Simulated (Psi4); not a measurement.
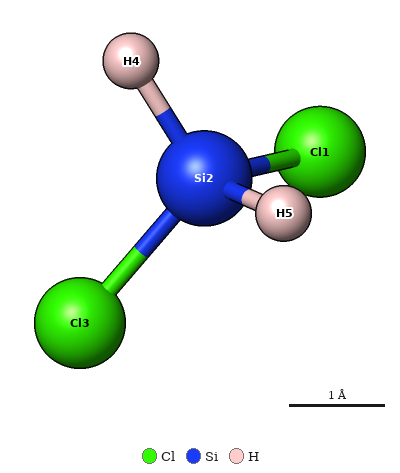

*The input geometry (ball-and-stick view, seen at a tilt; atoms are numbered from 1 in the order of the input).*

Bond lengths as drawn: Cl–Si 2.04 Å and H–Si 1.48 Å.

# Single-point calculation of SiH$_{2}$Cl$_{2}$

System: SiH$_{2}$Cl$_{2}$, SMILES Cl[SiH2]Cl.
Method: wB97M-V/cc-pVDZ, RKS (Psi4 1.11).

The geometry comes from this level: PBE0-D4/def2-TZVP.

**Input (calc.inp)**
```
memory 1.6 GB

molecule system {
  0 1
  Cl    -1.036100    -0.393400     1.609300
  Si     0.136800    -0.071700    -0.028900
  Cl    -0.799200     1.196800    -1.324000
  H      0.352000    -1.362200    -0.711200
  H      1.396500     0.556600     0.413400
  symmetry c1
}

set {
  basis cc-pVDZ
  puream true
  scf_type df
  dft_radial_points 99
  dft_spherical_points 590
  df_basis_scf def2-universal-jfit
}

energy_value = energy("wb97m-v")
print_variables()
```

Hardware: 1 thread of Intel Xeon (Sapphire Rapids), 16 GiB of memory available, shared host.

Command:
```bash
psi4 -n 1 calc.inp calc.out
```

**What the program printed**
```
Psi4 1.11 release

   => Loading Basis Set <=

    Name: CC-PVDZ
    Role: ORBITAL
    Keyword: BASIS

         ---------------------------------------------------------
                                   SCF
                              RKS Reference
                        1 Threads,   1525 MiB Core
         ---------------------------------------------------------

  ==> Geometry <==

    Molecular point group: c1
    Full point group: C1

    Geometry (in Angstrom), charge = 0, multiplicity = 1:

       Center              X                  Y                   Z               Mass
    ------------   -----------------  -----------------  -----------------  -----------------
         CL          -0.449802147562    -0.646337610799     1.520558629271    34.968852682000
         SI           0.723097852438    -0.324637610799    -0.117641370729    27.976926534650
         CL          -0.212902147562     0.943862389201    -1.412741370729    34.968852682000
         H            0.938297852438    -1.615137610799    -0.799941370729     1.007825032230
         H            1.982797852438     0.303662389201     0.324658629271     1.007825032230

  Running in c1 symmetry.

  Rotational constants: A =      0.47199  B =      0.08485  C =      0.07384 [cm^-1]
  Rotational constants: A =  14149.76769  B =   2543.71561  C =   2213.57312 [MHz]
  Nuclear repulsion =  191.963420987880852

  Charge       = 0
  Multiplicity = 1
  Electrons    = 50
  Nalpha       = 25
  Nbeta        = 25

  ==> Algorithm <==

  SCF Algorithm Type is DF.
  DIIS enabled.
  MOM disabled.
  Fractional occupation disabled.
  Guess Type is SAD.
  Energy threshold   = 1.00e-06
  Density threshold  = 1.00e-06
  Integral threshold = 1.00e-12

  ==> Primary Basis <==

  Basis Set: CC-PVDZ
    Blend: CC-PVDZ
    Number of shells: 30
    Number of basis functions: 64
    Number of Cartesian functions: 67
    Spherical Harmonics?: true
    Max angular momentum: 2

  ==> DFT Potential <==

   => LibXC <=

    Version 7.1.2

   => Composite Functional: WB97M-V <=

    wB97M-V Hyb-GGA Exchange-Correlation Functional

    Deriv               =              1
    GGA                 =           TRUE
    Meta                =           TRUE

    Exchange Hybrid     =           TRUE
    MP2 Hybrid          =          FALSE

   => Exchange-Correlation Functionals <=

    1.0000   wB97M-V exchange-correlation functional

   => Exact (HF) Exchange <=

    0.8500            HF,LR [omega = 0.3000]
    0.1500               HF

   => LibXC Density Thresholds  <==

    XC_HYB_MGGA_XC_WB97M_V:  1.00E-13

   => VV10 Non-Local Parameters <=

    VV10 B              =     6.0000E+00
    VV10 C              =     1.0000E-02

   => Molecular Quadrature <=

    Radial Scheme          =       TREUTLER
    Pruning Scheme         =           NONE
    Nuclear Scheme         =       TREUTLER

    Blocking Scheme        =         OCTREE
    BS radius alpha        =              1
    Pruning alpha          =              1
    Radial Points          =             99
    Spherical Points       =            590
    Total Points           =         274128
    Total Blocks           =           2054
    Max Points             =            256
    Max Functions          =             64
    Weights Tolerance      =       1.00E-15

   => Loading Basis Set <=

    Name: DEF2-UNIVERSAL-JFIT
    Role: JKFIT
    Keyword: DF_BASIS_SCF

  ==> Integral Setup <==

  DFHelper Memory: AOs need 0.017 GiB; user supplied 0.017 GiB.
  SCF_SUBTYPE=INCORE selected. In-core MEM_DF algorithm will be used.
  Using in-core AOs.

  ==> MemDFJK: Density-Fitted J/K Matrices <==

    J tasked:                   Yes
    K tasked:                   Yes
    wK tasked:                  Yes
    Omega:                3.000E-01
    Memory [MiB]:                17
    Algorithm:                 Core
    Schwarz Cutoff:           1E-12
    Mask sparsity (%):       0.0000
    Fitting Condition:        1E-10

   => Auxiliary Basis Set <=

  Basis Set: DEF2-UNIVERSAL-JFIT
    Blend: DEF2-UNIVERSAL-JFIT
    Number of shells: 61
    Number of basis functions: 175
    Number of Cartesian functions: 213
    Spherical Harmonics?: true
    Max angular momentum: 4

  Cached 50.0% of DFT collocation blocks in 0.595 [GiB].

  Minimum eigenvalue in the overlap matrix is 1.2419719569E-02.
  Reciprocal condition number of the overlap matrix is 3.3648598706E-03.
    Using symmetric orthogonalization.

  ==> Pre-Iterations <==

  SCF Guess: Superposition of Atomic Densities via on-the-fly atomic UHF (no occupation information).

   -------------------------
    Irrep   Nso     Nmo
   -------------------------
     A         64      64
   -------------------------
    Total      64      64
   -------------------------

  ==> Iterations <==

                           Total Energy        Delta E     RMS |[F,P]|

   @DF-RKS iter SAD: -1210.07027729109609   -1.21007e+03   0.00000e+00
   @DF-RKS iter   1: -1210.23129232450674   -1.61015e-01   2.82812e-03 DIIS/ADIIS
   @DF-RKS iter   2: -1210.24478051823621   -1.34882e-02   1.65350e-03 DIIS/ADIIS
   @DF-RKS iter   3: -1210.25093351144460   -6.15299e-03   2.17381e-04 DIIS/ADIIS
   @DF-RKS iter   4: -1210.25109714128871   -1.63630e-04   5.71953e-05 DIIS
   @DF-RKS iter   5: -1210.25110980628915   -1.26650e-05   1.24258e-05 DIIS
   @DF-RKS iter   6: -1210.25111045019526   -6.43906e-07   1.87308e-06 DIIS
   @DF-RKS iter   7: -1210.25111046816187   -1.79666e-08   4.34022e-07 DIIS
  Energy and wave function converged.

  ==> Post-Iterations <==

   Electrons on quadrature grid:
      Ntotal   =   50.0000002637 ; deviation = 2.637e-07

    Orbital Energies [Eh]
    ---------------------

    Doubly Occupied:

       1A   -101.865460     2A   -101.865455     3A    -66.501701
       4A     -9.609362     5A     -9.609334     6A     -7.303279
       7A     -7.303271     8A     -7.294481     9A     -7.294473
      10A     -7.294018    11A     -7.294010    12A     -5.493665
      13A     -3.793323    14A     -3.790598    15A     -3.786807
      16A     -0.977707    17A     -0.950802    18A     -0.666656
      19A     -0.514480    20A     -0.513316    21A     -0.512921
      22A     -0.440420    23A     -0.438996    24A     -0.425317
      25A     -0.411901

    Virtual:

      26A      0.083834    27A      0.083918    28A      0.124834
      29A      0.143677    30A      0.313573    31A      0.332210
      32A      0.334382    33A      0.339445    34A      0.372110
      35A      0.383331    36A      0.464836    37A      0.470328
      38A      0.491387    39A      0.598289    40A      0.640302
      41A      0.658294    42A      0.690215    43A      0.715474
      44A      0.778955    45A      0.788148    46A      0.794328
      47A      0.822735    48A      0.829549    49A      0.858292
      50A      0.903618    51A      0.915105    52A      0.918864
      53A      0.923983    54A      0.947708    55A      0.976684
      56A      1.069911    57A      1.327626    58A      1.360385
      59A      1.416873    60A      1.543008    61A      1.586505
      62A      1.669468    63A      1.926197    64A      2.027158

    Final Occupation by Irrep:
              A
    DOCC [    25 ]
    NA   [    25 ]
    NB   [    25 ]

  @DF-RKS Final Energy: -1210.25111046816187

   => Energetics <=

    Nuclear Repulsion Energy =            191.9634209878808520
    One-Electron Energy =               -2054.9637818783721741
    Two-Electron Energy =                 712.6388906049151046
    DFT Exchange-Correlation Energy =     -60.0963411046656333
    Empirical Dispersion Energy =           0.0000000000000000
    VV10 Nonlocal Energy =                  0.2067009220799698
    Total Energy =                      -1210.2511104681618690

Computation Completed

Properties will be evaluated at   0.000000,   0.000000,   0.000000 [a0]

Properties computed using the SCF density matrix

 Multipole Moments:

 ------------------------------------------------------------------------------------
     Multipole            Electronic (a.u.)      Nuclear  (a.u.)        Total (a.u.)
 ------------------------------------------------------------------------------------

 L = 1.  Multiply by 2.5417464519 to convert [e a0] to [Debye]
 Dipole X            :         -2.8949505            3.3608640            0.4659134
 Dipole Y            :          1.2998121           -1.5089095           -0.2090974
 Dipole Z            :          0.4709406           -0.5468273           -0.0758866
 Magnitude           :                                                    0.5162905

 ------------------------------------------------------------------------------------

	total time  =         34 seconds =       0.57 minutes

  Variable Map:
  ----------------------------------------------------------------------------
  "CURRENT ENERGY"              =>   -1210.251110468162
  "CURRENT REFERENCE ENERGY"    =>   -1210.251110468162
  "DD SOLVATION ENERGY"         =>       0.000000000000
  "DFT FUNCTIONAL TOTAL ENERGY" =>   -1210.251110468162
  "DFT TOTAL ENERGY"            =>   -1210.251110468162
  "DFT VV10 ENERGY"             =>       0.206700922080
  "DFT XC ENERGY"               =>     -60.096341104666
  "GRID ELECTRONS ALPHA"        =>      25.000000131837
  "GRID ELECTRONS BETA"         =>      25.000000131837
  "GRID ELECTRONS TOTAL"        =>      50.000000263674
  "NUCLEAR REPULSION ENERGY"    =>     191.963420987881
  "ONE-ELECTRON ENERGY"         =>   -2054.963781878372
  "PCM POLARIZATION ENERGY"     =>       0.000000000000
  "PE ENERGY"                   =>       0.000000000000
  "SCF ITERATION ENERGY"        =>   -1210.251110468162
  "SCF ITERATIONS"              =>       7.000000000000
  "SCF TOTAL ENERGY"            =>   -1210.251110468162
  "TWO-ELECTRON ENERGY"         =>     712.638890604915
  "XC GRID RADIAL POINTS"       =>      99.000000000000
  "XC GRID SPHERICAL POINTS"    =>     590.000000000000
  "XC GRID TOTAL POINTS"        =>  274128.000000000000

  Array Variable Map:
  ----------------------------------------------------------------------------
  "CURRENT DIPOLE"              =>       0.465913438151 ... -0.075886647671 1 by 3
  "SCF DIPOLE"                  =>       0.465913438151 ... -0.075886647671 1 by 3
  "SCF TOTAL ENERGIES"          =>   -1210.070277291096 ... -1210.251110468162 1 by 8

    Psi4 run time: 0:00:34.04
```

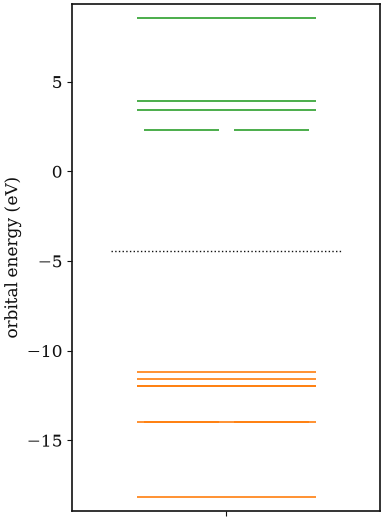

*Orbital energies near the frontier; the dotted line parts filled from empty levels, and levels within 0.02 eV of each other stand side by side.*

Highest filled −11.21 eV, lowest empty 2.28 eV, 13.49 eV apart.

**Key numbers**

```tsv
quantity	value
outcome	converged
total energy	−1210.251110 hartree
basis functions	64
HOMO	−11.21 eV
LUMO	2.28 eV
dipole moment	1.31 D
wall time	36 s
peak memory	0.87 GiB
```

These settings are looser than, or depart from, a standard set-up, so the numbers are not reference values for this system. Further notes kept with the run: Coulomb fitting set used for exchange.
